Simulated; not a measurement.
## Electronic structure of BrF$_{4}$HSi in real space

Input

```
crystal:
  periodic: [false, false, false]
  atoms:
    - {symbol: Si, position_ang: [-0.476648, -0.213645, -0.170012]}
    - {symbol: F, position_ang: [0.905577, -0.745000, 0.790151]}
    - {symbol: F, position_ang: [-0.259782, -1.388910, -1.192027]}
    - {symbol: F, position_ang: [-1.456288, -0.488601, 1.028960]}
    - {symbol: F, position_ang: [-1.365361, 0.767831, -1.046529]}
    - {symbol: H, position_ang: [1.490130, 0.340180, 0.664674]}
    - {symbol: Br, position_ang: [1.162372, 1.728146, -0.075018]}
basis:
  gaussian: {orbitals: def2-TZVPP}
hamiltonian: {xc: pbe0, dispersion: d4}
output: {orbitals: {seedname: orbitals}}
```

Launched as:

```sh
dft run in.yaml --threads 8 --pin off --events-out ev --progress --plain --max-ram 19148MiB
```

A transition-state structure; geometry: PBE0-D4/def2-TZVP.

Method: RKS PBE0-D4/def2-TZVPP.

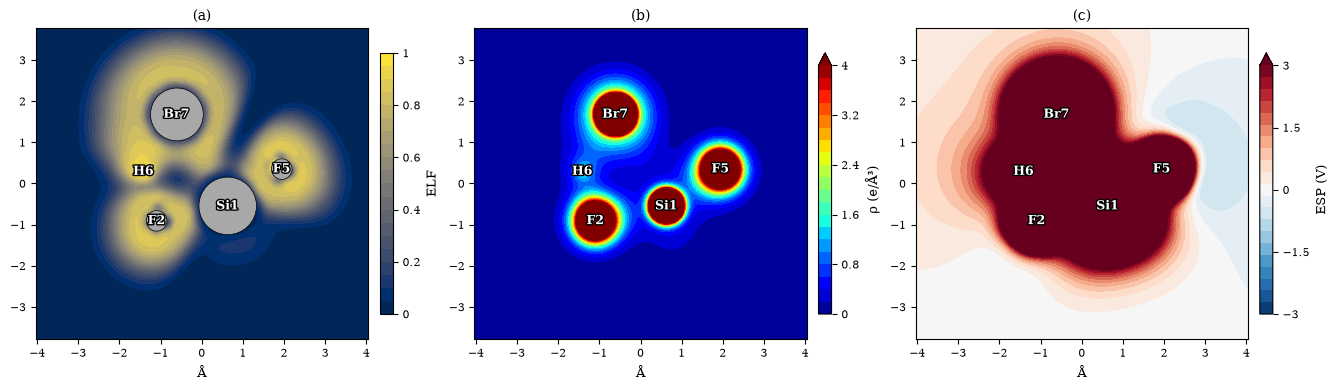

Figure 1. (a) electron localisation function; (b) total electron density; (c) molecular electrostatic potential on the plane of atoms F5, Si1 and Br7. Grey discs cover the atomic cores in the ELF map.

Question: Describe what can be read from this map.

Answer:
- The plane passes through Si, F, H and Br nuclei.
- Si–F (1.59 Å): the density is about 1.2 e/Å³ at the midpoint; the ELF peaks at about 0.85 in the valence shell of F, 0.6 Å from its nucleus, and is about 0.55 at the midpoint.
- Si–Br (2.54 Å): the density is about 0.45 e/Å³ at the midpoint, with its minimum of 0.35 e/Å³ about 0.9 Å from Si; the ELF peaks at about 0.80 between the atoms, as expected for a polar covalent bond.
- Br–H (1.61 Å): ρ is about 1.3 e/Å³ halfway; the ELF climbs to about 0.95 towards the hydrogen, as it does in any bond to H.
- Si–F (1.76 Å): ρ is about 0.81 e/Å³ halfway; the ELF peaks at about 0.85 in the valence shell of F, 0.6 Å from its nucleus, and is about 0.60 at the midpoint.
- The ELF also peaks beside F2, F5 and Br7, away from the bonds: lone-pair regions.
- In this plane, outside the dense part of the molecule, the potential is most negative (−0.7 V) near F5.

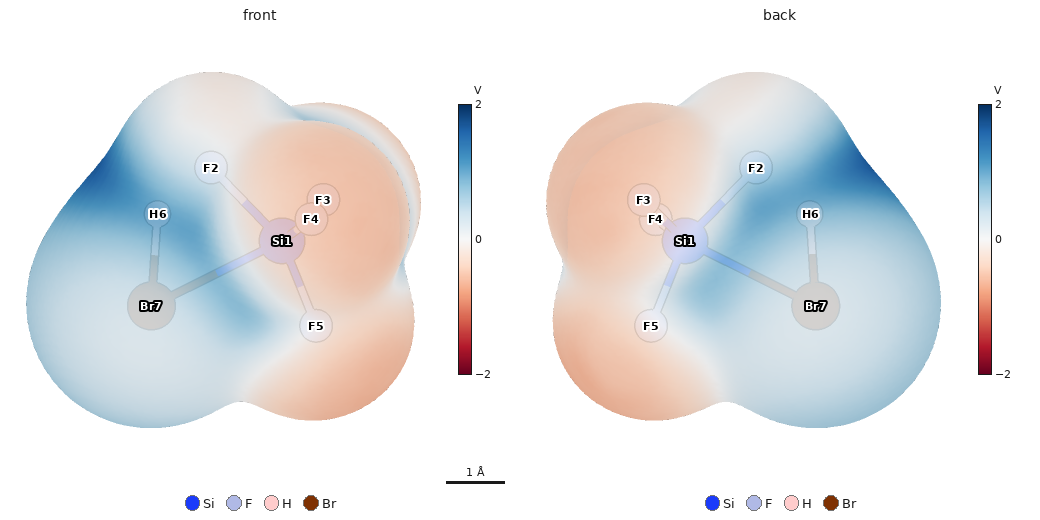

Figure 2. The electrostatic potential painted on the density surface at 0.001 e/bohr³, seen from the front and from behind; red is negative and blue positive.

Question: Which sites attract a positive test charge, and which a negative one?

Answer: A positive charge is drawn to the negative regions and a negative charge to the positive ones. The most negative region (about −0.7 V) lies over F5, the most positive (about +1.6 V) over H6.

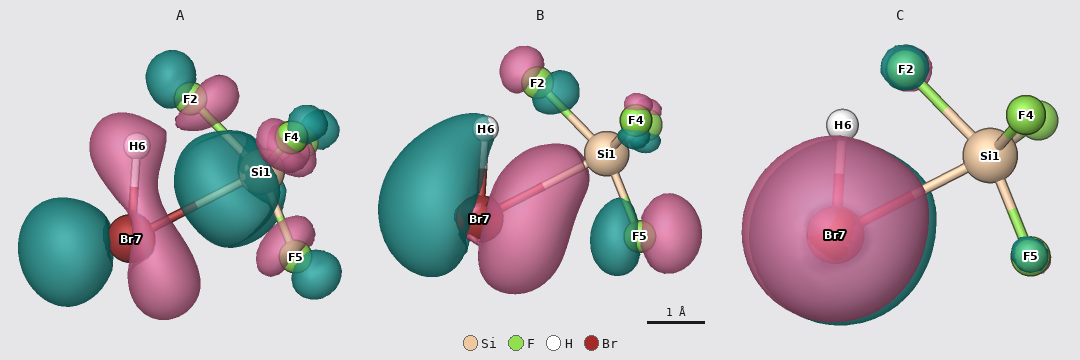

Figure 3. Three frontier orbitals at ±0.1 Å⁻³ᐟ² (teal and pink are the two phases), in no order.

Question: Which picture is the HOMO−1, the HOMO and the LUMO?

Answer: B is the HOMO−1 (−10.20 eV). It lies mainly on Br7 (about 70 %), F5 (about 15 %) and Si1 (about 5 %); largely a lone pair of Br7. C is the HOMO (−9.75 eV). By Hirshfeld shares it lies mainly on Br7 (about 90 %); largely a lone pair of Br7. A is the LUMO (−1.27 eV). It lies mainly on Si1 (about 40 %), Br7 (about 35 %), F2 (about 10 %) and F5 (about 5 %).

Question: What is the HOMO–LUMO gap?

Answer: 8.48 eV between the orbital energies.

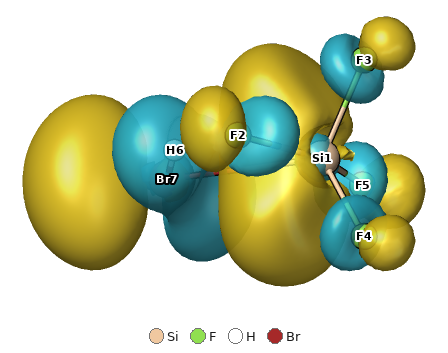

Figure 4. One frontier orbital at ±0.08 Å⁻³ᐟ² (yellow and cyan are the two phases), seen from one side.

Question: Which orbital is it: HOMO or LUMO?

Answer: The LUMO, at −1.27 eV. By Hirshfeld shares it lies mainly on Si1 (about 40 %), Br7 (about 35 %), F2 (about 10 %) and F5 (about 5 %).

The PBE0-D4/def2-TZVPP run behind this (7 atoms in its input) needed 1.6 s (wall time) on 8 threads of Arm Neoverse V2. The host was shared, and the program was a development build.
